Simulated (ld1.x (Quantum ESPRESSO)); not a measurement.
# Run report: Er, pseudopotential generation

System: erbium (Er, Z = 68), core [Kr] 4d10, reference valence 4f12 5s2 5p6 5d0 6s2 6p0, valence charge 22.
Method: TM potential, PBE, fully relativistic, made with ld1.x (Quantum ESPRESSO) 7.5.

### Input file
```
 &input
   title='Er', zed=68., rel=2, dft='PBE', iswitch=3,
   config='[Xe] 4f12 5d0 6s2 6p0', rel_dist='average',
   nld=7, rlderiv=2.60, eminld=-6.0, emaxld=5.0, deld=0.02
 /
 &inputp
   pseudotype=2, tm=.true., lloc=0,
   nlcc=.true., new_core_ps=.true., rcore=0.80,
   file_pseudopw='Er.UPF', file_wfcaegen='ae.wfc', file_wfcncgen='nc.wfc', file_beta='beta', file_chi='chi'
 /
4
5P  2  1   6.00   0.00  1.30  1.30  0.0
5D  3  2   0.00   0.00  2.40  2.40  0.0
4F  4  3  12.00   0.00  0.80  0.80  0.0
5S  1  0   2.00   0.00  1.50  1.50  0.0
 &test
   configts(1)='4f12 5s2 5p6 5d0 6s2 6p0'
 /
```

Hardware: 1 CPU thread, shared host.

Run as:
```bash
ld1.x < Er.in > Er.out
```

### Log
```
     Program LD1 v.7.5
 classical turning point too close to mesh           4           3           3
 classical turning point too close to mesh           4           3          -4
     --------------------------- All-electron run ----------------------------

     Er
     dirac relativistic calculation

     atomic number is 68.00
     dft =PBE   lsd =0 sic =0 latt =0  beta=0.20 tr2=1.0E-14
     Exchange-correlation= PBE
                           (   1   4   3   4   0   0   0)
     mesh =1267 r(mesh) = 100.03222 a.u. xmin = -7.00 dx = 0.01250
     1 Ry =  13.60569312 eV, c = 137.03599908

     n l j   nl                  e(Ry)          e(Ha)          e(eV)
     Spin orbit split results
     1 0 0.5 1S 1( 2.00)     -4212.1306     -2106.0653    -57308.9569
     2 0 0.5 2S 1( 2.00)      -707.2055      -353.6027     -9622.0207
     2 1 0.5 2P 1( 2.00)      -673.5320      -336.7660     -9163.8699
     2 1 1.5 2P 1( 4.00)      -606.1385      -303.0692     -8246.9340
     3 0 0.5 3S 1( 2.00)      -158.4525       -79.2263     -2155.8563
     3 1 0.5 3P 1( 2.00)      -143.6917       -71.8459     -1955.0257
     3 1 1.5 3P 1( 4.00)      -129.5366       -64.7683     -1762.4355
     4 0 0.5 4S 1( 2.00)       -31.2553       -15.6277      -425.2503
     4 1 0.5 4P 1( 2.00)       -25.3586       -12.6793      -345.0211
     4 1 1.5 4P 1( 4.00)       -22.1738       -11.0869      -301.6899
     3 2 1.5 3D 1( 4.00)      -104.3211       -52.1606     -1419.3610
     3 2 2.5 3D 1( 6.00)      -101.2279       -50.6140     -1377.2758
     5 0 0.5 5S 1( 2.00)        -3.8047        -1.9024       -51.7660
     5 1 0.5 5P 1( 2.00)        -2.2193        -1.1097       -30.1955
     5 1 1.5 5P 1( 4.00)        -1.8265        -0.9133       -24.8510
     4 2 1.5 4D 1( 4.00)       -12.4771        -6.2385      -169.7591
     4 2 2.5 4D 1( 6.00)       -11.8984        -5.9492      -161.8858
     4 3 2.5 4F 1( 5.14)        -0.2752        -0.1376        -3.7440
     4 3 3.5 4F 1( 6.86)        -0.1956        -0.0978        -2.6615
     5 2 1.5 5D 1( 0.00)        -0.0761        -0.0380        -1.0347
     5 2 2.5 5D 1( 0.00)        -0.0624        -0.0312        -0.8495
     6 0 0.5 6S 1( 2.00)        -0.2818        -0.1409        -3.8335
     6 1 0.5 6P 1( 0.00)        -0.0956        -0.0478        -1.3009
     6 1 1.5 6P 1( 0.00)        -0.0787        -0.0393        -1.0702
     Averaged results
     1 0     1S 1( 2.00)     -4212.1306     -2106.0653    -57308.9569
     2 0     2S 1( 2.00)      -707.2055      -353.6027     -9622.0207
     2 1     2P 1( 6.00)      -628.6030      -314.3015     -8552.5793
     3 0     3S 1( 2.00)      -158.4525       -79.2263     -2155.8563
     3 1     3P 1( 6.00)      -134.2550       -67.1275     -1826.6322
     4 0     4S 1( 2.00)       -31.2553       -15.6277      -425.2503
     4 1     4P 1( 6.00)       -23.2354       -11.6177      -316.1336
     3 2     3D 1(10.00)      -102.4652       -51.2326     -1394.1099
     5 0     5S 1( 2.00)        -3.8047        -1.9024       -51.7660
     5 1     5P 1( 6.00)        -1.9575        -0.9787       -26.6325
     4 2     4D 1(10.00)       -12.1299        -6.0649      -165.0351
     4 3     4F 1(12.00)        -0.2297        -0.1149        -3.1255
     5 2     5D 1( 0.00)        -0.0679        -0.0339        -0.9236
     6 0     6S 1( 2.00)        -0.2818        -0.1409        -3.8335
     6 1     6P 1( 0.00)        -0.0843        -0.0422        -1.1471

     final scf error:  2.2E-15 reached in  40 iterations

     Etot =  -26199.444545 Ry,  -13099.722273 Ha, -356461.602476 eV

     Ekin =   28923.753239 Ry,   14461.876619 Ha,  393527.710528 eV
     Encl =  -64832.614850 Ry,  -32416.307425 Ha, -882092.662013 eV
     Eh   =   10267.981253 Ry,    5133.990627 Ha,  139703.001923 eV
     Exc  =    -558.564187 Ry,    -279.282093 Ha,   -7599.652915 eV

     normalization and overlap integrals

     s(1S/1S) =  1.000000  <r> =   0.0204  <r2> =    0.0006  r(max) =   0.0128
     s(2S/2S) =  1.000000  <r> =   0.0859  <r2> =    0.0088  r(max) =   0.0728
     s(2P/2P) =  1.000000  <r> =   0.0715  <r2> =    0.0063  r(max) =   0.0553
     s(2P/2P) =  1.000000  <r> =   0.0787  <r2> =    0.0075  r(max) =   0.0611
     s(3S/3S) =  1.000000  <r> =   0.2249  <r2> =    0.0579  r(max) =   0.2081
     s(3P/3P) =  1.000000  <r> =   0.2146  <r2> =    0.0536  r(max) =   0.1955
     s(3P/3P) =  1.000000  <r> =   0.2283  <r2> =    0.0605  r(max) =   0.2081
     s(4S/4S) =  1.000000  <r> =   0.5080  <r2> =    0.2916  r(max) =   0.4750
     s(4P/4P) =  1.000000  <r> =   0.5171  <r2> =    0.3047  r(max) =   0.4750
     s(4P/4P) =  1.000000  <r> =   0.5486  <r2> =    0.3426  r(max) =   0.5056
     s(3D/3D) =  1.000000  <r> =   0.2012  <r2> =    0.0476  r(max) =   0.1641
     s(3D/3D) =  1.000000  <r> =   0.2055  <r2> =    0.0495  r(max) =   0.1683
     s(5S/5S) =  1.000000  <r> =   1.2541  <r2> =    1.7736  r(max) =   1.1113
     s(5P/5P) =  1.000000  <r> =   1.4192  <r2> =    2.2983  r(max) =   1.2129
     s(5P/5P) =  1.000000  <r> =   1.5333  <r2> =    2.6881  r(max) =   1.3073
     s(4D/4D) =  1.000000  <r> =   0.5773  <r2> =    0.3873  r(max) =   0.5056
     s(4D/4D) =  1.000000  <r> =   0.5885  <r2> =    0.4024  r(max) =   0.5184
     s(4F/4F) =  1.000000  <r> =   0.8203  <r2> =    0.9403  r(max) =   0.5056
     s(4F/4F) =  1.000000  <r> =   0.8447  <r2> =    1.0169  r(max) =   0.5120
     s(5D/5D) =  1.000000  <r> =   3.5355  <r2> =   16.4689  r(max) =   2.0503
     s(5D/5D) =  1.000000  <r> =   3.7836  <r2> =   18.9314  r(max) =   2.1554
     s(6S/6S) =  1.000000  <r> =   4.0185  <r2> =   18.4523  r(max) =   3.3804
     s(6P/6P) =  1.000000  <r> =   5.5880  <r2> =   36.2569  r(max) =   4.5064
     s(6P/6P) =  1.000000  <r> =   6.0315  <r2> =   42.2210  r(max) =   4.8573

     ------------------------ End of All-electron run ------------------------

     --------------------- Generating NC pseudopotential ---------------------

      Generating local pot.: lloc=0, matching radius rcloc =   1.5000

      Computing core charge for nlcc:

       r > 0.80 : true rho core
      Core charge pseudized with two Bessel functions
      Integrated core pseudo-charge :  26.56

     Fully relativistic calculation: |psi|^2

     Wfc 5P LC norm =  0.99976637 SC norm =  0.00023349 missing  0.00000013

     Wfc 5P LC norm =  0.99979904 SC norm =  0.00020022 missing  0.00000074

     Wfc 5D LC norm =  0.99995518 SC norm =  0.00004429 missing  0.00000053

     Wfc 5D LC norm =  0.99996063 SC norm =  0.00003386 missing  0.00000551

     Wfc 4F LC norm =  0.99936223 SC norm =  0.00063777 missing  0.00000000

     Wfc 4F LC norm =  0.99938076 SC norm =  0.00061888 missing  0.00000036

      Wfc   5P  rcut= 1.291  Using Troullier-Martins method

      Wfc   5P  rcut= 1.291  Using Troullier-Martins method

      Wfc   5D  rcut= 2.412  Using Troullier-Martins method

      Wfc   5D  rcut= 2.412  Using Troullier-Martins method

      Wfc   4F  rcut= 0.803  Using Troullier-Martins method

      Wfc   4F  rcut= 0.803  Using Troullier-Martins method

     ------------------- End of pseudopotential generation -------------------

 classical turning point too close to mesh           4           3           3
 classical turning point too close to mesh           4           3          -4
     --------------------------- All-electron run ----------------------------

     Er
     dirac relativistic calculation

     atomic number is 68.00
     dft =PBE   lsd =0 sic =0 latt =0  beta=0.20 tr2=1.0E-14
     Exchange-correlation= PBE
                           (   1   4   3   4   0   0   0)
     mesh =1267 r(mesh) = 100.03222 a.u. xmin = -7.00 dx = 0.01250
     1 Ry =  13.60569312 eV, c = 137.03599908

     n l j   nl                  e(Ry)          e(Ha)          e(eV)
     Spin orbit split results
     1 0 0.5 1S 1( 2.00)     -4212.1306     -2106.0653    -57308.9569
     2 0 0.5 2S 1( 2.00)      -707.2055      -353.6027     -9622.0207
     2 1 0.5 2P 1( 2.00)      -673.5320      -336.7660     -9163.8699
     2 1 1.5 2P 1( 4.00)      -606.1385      -303.0692     -8246.9340
     3 0 0.5 3S 1( 2.00)      -158.4525       -79.2263     -2155.8563
     3 1 0.5 3P 1( 2.00)      -143.6917       -71.8459     -1955.0257
     3 1 1.5 3P 1( 4.00)      -129.5366       -64.7683     -1762.4355
     4 0 0.5 4S 1( 2.00)       -31.2553       -15.6277      -425.2503
     4 1 0.5 4P 1( 2.00)       -25.3586       -12.6793      -345.0211
     4 1 1.5 4P 1( 4.00)       -22.1738       -11.0869      -301.6899
     3 2 1.5 3D 1( 4.00)      -104.3211       -52.1606     -1419.3610
     3 2 2.5 3D 1( 6.00)      -101.2279       -50.6140     -1377.2758
     5 0 0.5 5S 1( 2.00)        -3.8047        -1.9024       -51.7660
     5 1 0.5 5P 1( 2.00)        -2.2193        -1.1097       -30.1955
     5 1 1.5 5P 1( 4.00)        -1.8265        -0.9133       -24.8510
     4 2 1.5 4D 1( 4.00)       -12.4771        -6.2385      -169.7591
     4 2 2.5 4D 1( 6.00)       -11.8984        -5.9492      -161.8858
     4 3 2.5 4F 1( 5.14)        -0.2752        -0.1376        -3.7440
     4 3 3.5 4F 1( 6.86)        -0.1956        -0.0978        -2.6615
     5 2 1.5 5D 1( 0.00)        -0.0761        -0.0380        -1.0347
     5 2 2.5 5D 1( 0.00)        -0.0624        -0.0312        -0.8495
     6 0 0.5 6S 1( 2.00)        -0.2818        -0.1409        -3.8335
     6 1 0.5 6P 1( 0.00)        -0.0956        -0.0478        -1.3009
     6 1 1.5 6P 1( 0.00)        -0.0787        -0.0393        -1.0702
     Averaged results
     1 0     1S 1( 2.00)     -4212.1306     -2106.0653    -57308.9569
     2 0     2S 1( 2.00)      -707.2055      -353.6027     -9622.0207
     2 1     2P 1( 6.00)      -628.6030      -314.3015     -8552.5793
     3 0     3S 1( 2.00)      -158.4525       -79.2263     -2155.8563
     3 1     3P 1( 6.00)      -134.2550       -67.1275     -1826.6322
     4 0     4S 1( 2.00)       -31.2553       -15.6277      -425.2503
     4 1     4P 1( 6.00)       -23.2354       -11.6177      -316.1336
     3 2     3D 1(10.00)      -102.4652       -51.2326     -1394.1099
     5 0     5S 1( 2.00)        -3.8047        -1.9024       -51.7660
     5 1     5P 1( 6.00)        -1.9575        -0.9787       -26.6325
     4 2     4D 1(10.00)       -12.1299        -6.0649      -165.0351
     4 3     4F 1(12.00)        -0.2297        -0.1149        -3.1255
     5 2     5D 1( 0.00)        -0.0679        -0.0339        -0.9236
     6 0     6S 1( 2.00)        -0.2818        -0.1409        -3.8335
     6 1     6P 1( 0.00)        -0.0843        -0.0422        -1.1471

     final scf error:  2.2E-15 reached in  40 iterations

     Etot =  -26199.444545 Ry,  -13099.722273 Ha, -356461.602476 eV

     Ekin =   28923.753239 Ry,   14461.876619 Ha,  393527.710528 eV
     Encl =  -64832.614850 Ry,  -32416.307425 Ha, -882092.662013 eV
     Eh   =   10267.981253 Ry,    5133.990627 Ha,  139703.001923 eV
     Exc  =    -558.564187 Ry,    -279.282093 Ha,   -7599.652915 eV

     normalization and overlap integrals

     s(1S/1S) =  1.000000  <r> =   0.0204  <r2> =    0.0006  r(max) =   0.0128
     s(2S/2S) =  1.000000  <r> =   0.0859  <r2> =    0.0088  r(max) =   0.0728
     s(2P/2P) =  1.000000  <r> =   0.0715  <r2> =    0.0063  r(max) =   0.0553
     s(2P/2P) =  1.000000  <r> =   0.0787  <r2> =    0.0075  r(max) =   0.0611
     s(3S/3S) =  1.000000  <r> =   0.2249  <r2> =    0.0579  r(max) =   0.2081
     s(3P/3P) =  1.000000  <r> =   0.2146  <r2> =    0.0536  r(max) =   0.1955
     s(3P/3P) =  1.000000  <r> =   0.2283  <r2> =    0.0605  r(max) =   0.2081
     s(4S/4S) =  1.000000  <r> =   0.5080  <r2> =    0.2916  r(max) =   0.4750
     s(4P/4P) =  1.000000  <r> =   0.5171  <r2> =    0.3047  r(max) =   0.4750
     s(4P/4P) =  1.000000  <r> =   0.5486  <r2> =    0.3426  r(max) =   0.5056
     s(3D/3D) =  1.000000  <r> =   0.2012  <r2> =    0.0476  r(max) =   0.1641
     s(3D/3D) =  1.000000  <r> =   0.2055  <r2> =    0.0495  r(max) =   0.1683
     s(5S/5S) =  1.000000  <r> =   1.2541  <r2> =    1.7736  r(max) =   1.1113
     s(5P/5P) =  1.000000  <r> =   1.4192  <r2> =    2.2983  r(max) =   1.2129
     s(5P/5P) =  1.000000  <r> =   1.5333  <r2> =    2.6881  r(max) =   1.3073
     s(4D/4D) =  1.000000  <r> =   0.5773  <r2> =    0.3873  r(max) =   0.5056
     s(4D/4D) =  1.000000  <r> =   0.5885  <r2> =    0.4024  r(max) =   0.5184
     s(4F/4F) =  1.000000  <r> =   0.8203  <r2> =    0.9403  r(max) =   0.5056
     s(4F/4F) =  1.000000  <r> =   0.8447  <r2> =    1.0169  r(max) =   0.5120
     s(5D/5D) =  1.000000  <r> =   3.5355  <r2> =   16.4689  r(max) =   2.0503
     s(5D/5D) =  1.000000  <r> =   3.7836  <r2> =   18.9314  r(max) =   2.1554
     s(6S/6S) =  1.000000  <r> =   4.0185  <r2> =   18.4523  r(max) =   3.3804
     s(6P/6P) =  1.000000  <r> =   5.5880  <r2> =   36.2569  r(max) =   4.5064
     s(6P/6P) =  1.000000  <r> =   6.0315  <r2> =   42.2210  r(max) =   4.8573

     ------------------------ End of All-electron run ------------------------

     Computing logarithmic derivative in   2.61630

 %%%%%%%%%%%%%%%%%%%%%%%%%%%%%%%%%%%%%%%%%%%%%%%%%%%%%%%%%%%%%%%%%%%%%%%%%%%%%%
     Error in routine run_pseudo (1):
     Errors in PS-KS equation
 %%%%%%%%%%%%%%%%%%%%%%%%%%%%%%%%%%%%%%%%%%%%%%%%%%%%%%%%%%%%%%%%%%%%%%%%%%%%%%

     stopping ...
```

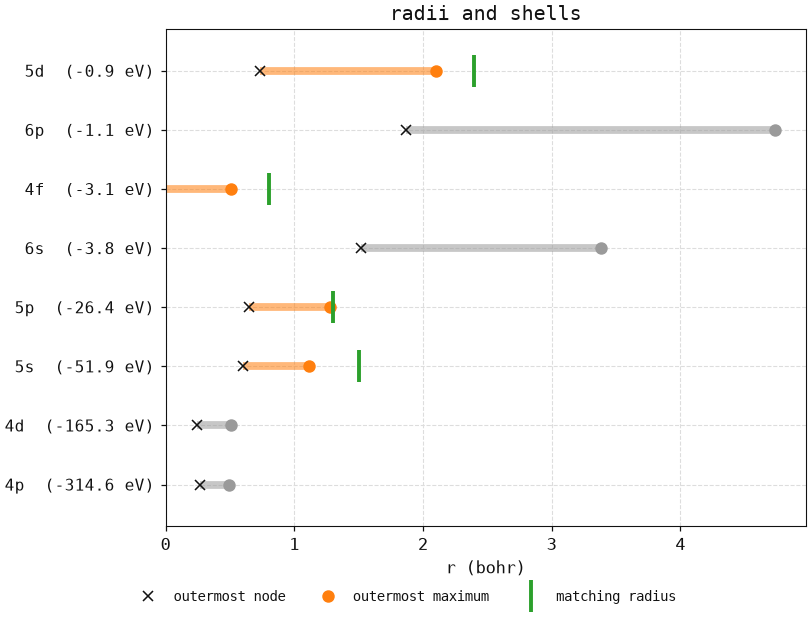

Figure 1. Outer shells of the all-electron reference atom: each bar runs from the outermost node (or the nucleus) to the outermost maximum of u(r); the tick is the radius chosen for the pseudo-wave. Shells without a tick have no pseudo-wave of their own. Levels, nodes and maxima are from ld1.x, scalar-relativistic.

- Radii against the shells: 5s: 1.50 bohr, outside the maximum; 5p: 1.30 bohr, outside the maximum; 4f: 0.80 bohr, outside the maximum; 5d: 2.40 bohr, outside the maximum.

### What the run reported

- outcome: ended with an error
- wall time: 0.81 s

### What went wrong

The generator stopped with the message “run_pseudo: Errors in PS-KS equation”. In words: the pseudo-atom solver did not find the valence states with the expected number of nodes, which is the usual sign of a ghost state.
